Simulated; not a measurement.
## Run report: Cs, single-point calculation

The run: single-point calculation of Cs (Im-3m, 1 atom in the cell). Method and program: DFT r2SCAN, scalar-relativistic, plane waves, PAW, no spin polarisation.

It belongs to a series of runs on one base structure; here: bands on a fine mesh, Fermi surface.

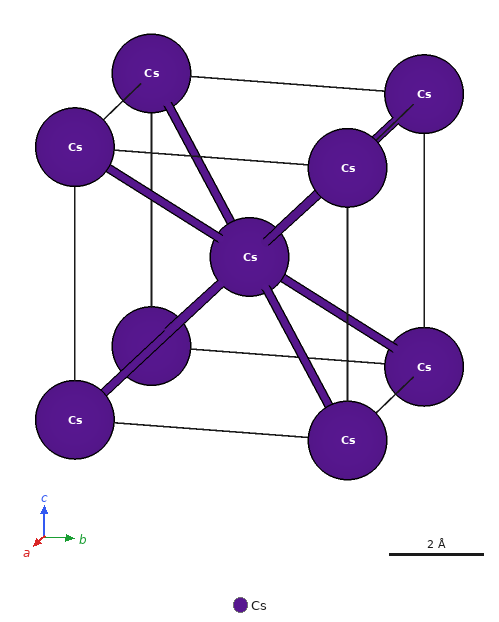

Fig. 1: The structure as given in the input (ball-and-stick view of the cell 2 times as large as that of the calculation, set on its symmetry axes, seen slightly off an axis). An atom can appear more than once, as a periodic image.

The input
```yaml
crystal:
  lattice:
    - [-3.0250003415, 3.0250003415, 3.0250003415]
    - [3.0250003415, -3.0250003415, 3.0250003415]
    - [3.0250003415, 3.0250003415, -3.0250003415]
  atoms:
    - { symbol: Cs, position: [0.0, 0.0, 0.0] }
basis:
  ecutwfc: 500
  ecutrho_ratio: 4
kpoints:
  mp_grid: { grid: [8, 8, 8] }
hamiltonian:
  xc: r2scan
scf:
  occupations: { method: gaussian, width: 0.05 }
output:
  forces: true
  stress: true
  eigenvalues: true
  eigenstates:
    nscf_kmesh: { grid: [14, 14, 14] }
    de_dk: true
    e_range: [-2.5, 2.5]
  write_density: true
  write_potential: true
  elf: true
  volumetric_format: npy
```

Machine: 4 threads of Arm Neoverse V2, 24 GiB of memory available, shared host.

Launched with:
```bash
dft run input.yaml --threads 4 --pin off --max-ram 9216MiB --backend cpu --events-out ev --progress --plain --runs-dir out
```

The program's output
```
Engine: dft, aarch64-unknown-linux-gnu
Pseudopotentials: kind: paw
Pseudopotential: Cs, paw, valence charge 9, recommended cutoff 500 eV (meta_gga), Cs.paw
Functional definition: r2SCAN
  parameter k0 = 0.174
  parameter k1 = 0.065
  parameter a1 = 4.9479
  exchange = r2scan_x(k0 = k0, k1 = k1, a1 = a1)
  correlation = r2scan_c
Crystal: 1 atoms, lattice volume = 110.723 Å³
Basis set: ecut = 500 eV, 2779 PW (Γ), exchange–correlation on 160×160×160 points (64 copies of the dense FFT grid, shifted against one another)
Bands: 9, of which v1, the nominal top of the filled ones, is band 5 counted from 1 (4 counted from 0)
Symmetry: 48 space group operations
Space group: Im-3m (ITA 229), of the structure as read, at distance tolerance 4.8e-5 Å
k-points: 29 of 512
Non-local potential: Cs, projectors of the file, l = 0: 3, l = 1: 2, l = 2: 2, l = 3: 2
PAW form: soft (Blöchl's): semilocal exchange-correlation on the pseudo side does not see the compensation charge
PAW frozen core: Cs, regenerated for the run's functional (the file was generated under x = pbe(κ = 0.804, μ = 0.2195149727645171), c = pbe(β = 0.06672455060314922))
PAW one-centre angular grid: Cs, 302 points (default); XC on 160 Gauss nodes
Initial density: superposition of atomic densities (neutral atoms: chi_scale 0, normalization atom), corrected by the library's trained network
Initial wavefunctions: pseudopotential atomic-orbital guess
Functional: x = r2scan, c = r2scan; τ floored in thin density (d = 2e-4 eV/Å³)
SCF iter   1: F=—  HF=-5685.908492 eV  |F-HF|=—  |Δ(HF+E_count)|=         —  Δρ=2.08e-3  dr2=4.70e-3  dr2_τ=1.54e-4  ethr=1.77e-3  ⟨swp⟩=6.0  Hψ=2229  notcnv=0
preconditioner: auto → Kerker (q_TF=auto, 1.796 Å⁻¹)  [metal: Δε(μ)=0.021 eV  Ē_g=2.945 eV  σ=0.050 eV  W_gap=0.23  n_scr=12 (ndim 8)  ℏωp=3.5 eV  f_vac=0.000  D(μ)=3.27/eV (n_scr^D=18)]
SCF iter   2: F=—  HF=-5685.908984 eV  |F-HF|=—  |Δ(HF+E_count)|=   4.92e-4  Δρ=1.08e-3  dr2=1.24e-3  dr2_τ=8.16e-5  ethr=5.22e-5  ⟨swp⟩=2.2  Hψ=743  notcnv=0  defer=11
SCF iter   3: F=—  HF=-5685.909362 eV  |F-HF|=—  |Δ(HF+E_count)|=   3.78e-4  Δρ=2.02e-4  dr2=7.36e-5  dr2_τ=6.93e-6  ethr=1.37e-5  ⟨swp⟩=2.0  Hψ=474  notcnv=0  defer=11
SCF iter   4: F=—  HF=-5685.909437 eV  |F-HF|=—  |Δ(HF+E_count)|=   7.59e-5  Δρ=5.74e-5  dr2=8.51e-6  dr2_τ=2.45e-7  ethr=8.17e-7  ⟨swp⟩=2.0  Hψ=383  notcnv=0  defer=11
SCF iter   5: F=—  HF=-5685.909447 eV  |F-HF|=—  |Δ(HF+E_count)|=   9.65e-6  Δρ=8.15e-6  dr2=2.18e-7  dr2_τ=2.91e-9  ethr=9.46e-8  ⟨swp⟩=2.0  Hψ=356  notcnv=0  defer=11
SCF iter   6: F=—  HF=-5685.909447 eV  |F-HF|=—  |Δ(HF+E_count)|=   7.24e-8  Δρ=1.88e-6  dr2=3.71e-9  dr2_τ=1.51e-10  ethr=2.43e-9  ⟨swp⟩=2.0  Hψ=380  notcnv=0  defer=11
SCF iter   7: F=—  HF=-5685.909447 eV  |F-HF|=—  |Δ(HF+E_count)|=   1.44e-9  Δρ=3.26e-7  dr2=2.66e-10  dr2_τ=3.87e-12  ethr=4.12e-11  ⟨swp⟩=2.0  Hψ=383  notcnv=0  defer=11
SCF iter   8: F=-5685.909447 eV  HF=-5685.909447 eV  |F-HF|=6.00e-11  |Δ(HF+E_count)|=   1.11e-9  Δρ=7.17e-8  dr2=7.99e-12  dr2_τ=2.38e-13  ethr=1.00e-12  ⟨swp⟩=6.4  Hψ=1392  notcnv=0
SCF 1 converged in 8 iterations: F = -5685.909447 eV  dr2 = 7.99e-12
  greatest PAW one-centre occupation: 0.917 electrons in one spin orbital (limit 2), on the Cs atom at site 0 (counted from 0), in its partial waves of l = 0
```

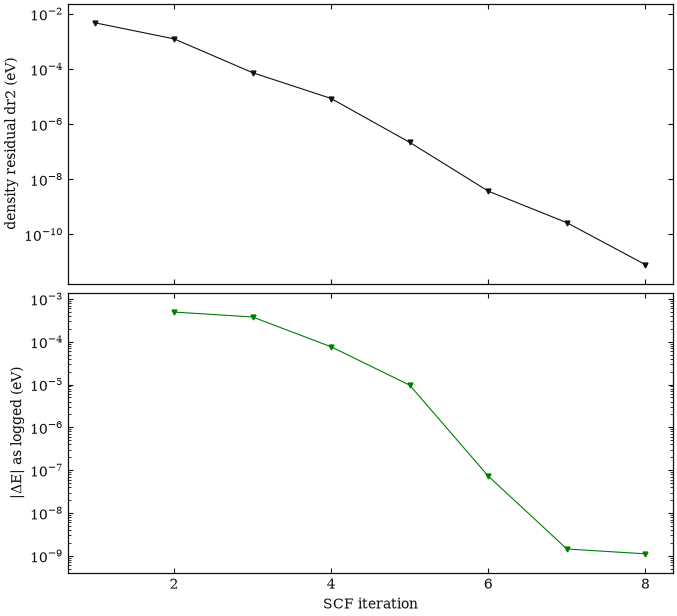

Fig. 2: Convergence of the self-consistent field: density residual dr2 and size of the energy change against the SCF iteration. The residual falls at every step.

```
NSCF: frozen V_eff on 104 k-points
SCF converged after 8 iterations
Free energy (F): -5685.909447 eV
Harris-Foulkes:  -5685.909447 eV  (|F-HF|=6.00e-11)
Internal energy: -5685.905414 eV  (E = F + TS)
E sigma→0 (E₀):  -5685.907431 eV
Entropy (-TS):   -0.004033 eV (-4.033 meV/atom)
Fermi energy:    2.525122 eV
--- Per-component energies (eV) ---
  E_band       = -95.016154
  E_kinetic    = 140.980274
  E_local      = -385.737520  (includes V_loc(G=0)·N_el)
  E_nonlocal   = 29.308592
  E_hartree    = 134.598735
  E_xc         = -160.982100
  E_vxc        = -135.720513  (∫ρ·V_xc dr)
  E_paw        = -5093.321876  (= ΣΔE_a)
  E_vpaw       = -19.813815  (= ΣTr[D̂ρ^β])
  E_aug_tail   = -0.000000  (compensation charges beyond the density's cutoff)
  E_vtau       = 6.769323  (kinetic-family band-sum trace: ∫τ·v_τ [+ j·A + Jᵃ·Aᵃ] dr)
  E_ewald      = -350.801398
  E_core_change = 0.049879  (= ΣΔE_core)
  E_smearing   = -0.004033  (= −TS)
  E_closure    = 0.000000  (closes the sum)
  Σ components = -5685.909447   (vs F -5685.909447, Δ=0.00e0)
--- Forces (eV/Å), atoms counted from 1 ---
  atom   1  Cs    -0.00000000    -0.00000000     0.00000000
  max |Σ_I F_I| component: 2.82e-33 eV/Å
--- Stress (GPa, compression-positive) ---
        0.251749      -0.000000      -0.000000
       -0.000000       0.251749       0.000000
        0.000000       0.000000       0.251749
  P = ⅓ Tr σ = 0.2517 GPa (2.517 kbar)
--- Band table (eV; the first three rows and the last of 29) ---
  k-point 0: bands = ["-22.2827", "-8.6572", "-8.6572", "-8.6572", "0.6732", "5.3113", "5.3113", "5.3113", "6.2149"]
  k-point 1: bands = ["-22.2814", "-8.6813", "-8.6646", "-8.6573", "0.8606", "5.0674", "5.0971", "5.4961", "5.9705"]
  k-point 2: bands = ["-22.2783", "-8.7383", "-8.6825", "-8.6577", "1.3793", "4.3658", "4.7139", "6.0375", "6.0635"]
  k-point 28: bands = ["-22.2672", "-8.7665", "-8.7665", "-8.7665", "3.0909", "3.0909", "5.8303", "5.8303", "5.8303"]
--- Fermi surface from the table of eigenstates, both spin states counted (twice the sheets' area in a run without spin) ---
  How far the three rows differ hints at the mesh's error and does not bound it.
  reading                E - E_F (eV)   area (Å⁻²)  resistivity times mean free path along x, y, z (Ω·m²), under one mean free path over the surface
  by tetrahedra               -0.0142       10.611  2.8812e-15  2.8812e-15  2.8812e-15
  by the states' slopes       -0.0194       10.355  2.9524e-15  2.9524e-15  2.9524e-15
  on every second point       -0.0130       11.228  2.7227e-15  2.7227e-15  2.7227e-15
```

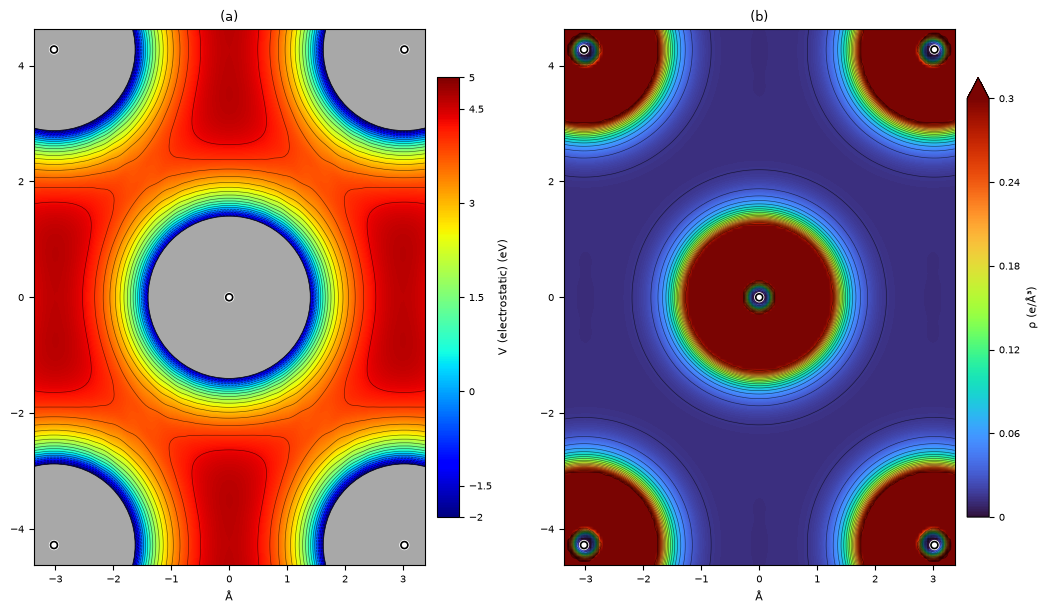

Fig. 3: (a) electrostatic potential (local pseudopotential plus Hartree) felt by an electron; (b) valence charge density (pseudo) on the (011) plane of the conventional cell. Circles mark the nuclei in the plane (Cs). Grey discs, where drawn, cover atomic cores. The section cuts through Cs sites. Cs–Cs (5.24 Å): ρ is about 0.01 e/Å³ halfway. Away from the nuclei the density in this plane falls to 0.01 e/Å³ at its lowest. Outside the cores the potential energy rises away from the atoms and is highest about 3.1 Å from the nearest atoms; outside the discs it spans about 7 eV, and its zero is arbitrary. The fields are those of the smooth PAW valence density.

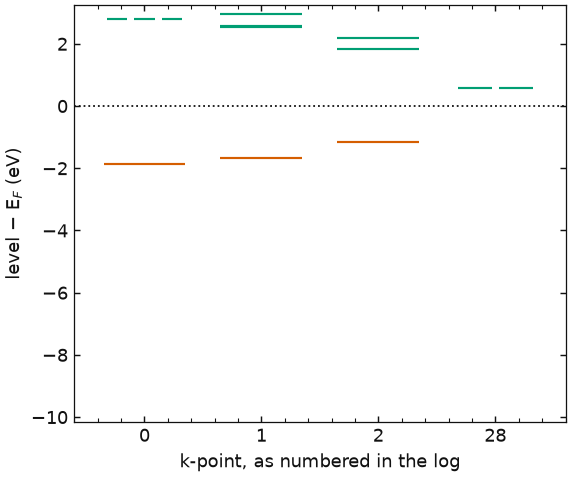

Fig. 4: Kohn–Sham levels near the Fermi level (dotted) at the few k-points that the log prints; levels within 0.02 eV of each other stand side by side. The system is metallic on the full mesh.

Results in brief

| quantity | value |
| --- | --- |
| outcome | converged |
| space group (tolerance 0.01 Å) | Im-3m (229) |
| electrons treated | 9 |
| free energy | −5685.9094 eV |
| Fermi energy | 2.525 eV |
| gap on the k-point mesh | none (metallic) |
| pressure | 0.25 GPa |
| largest force (length of the vector) | under 0.001 eV/Å |
| wall time | 3.4 s (CPU time 12 s) |
| peak memory | 0.64 GiB |
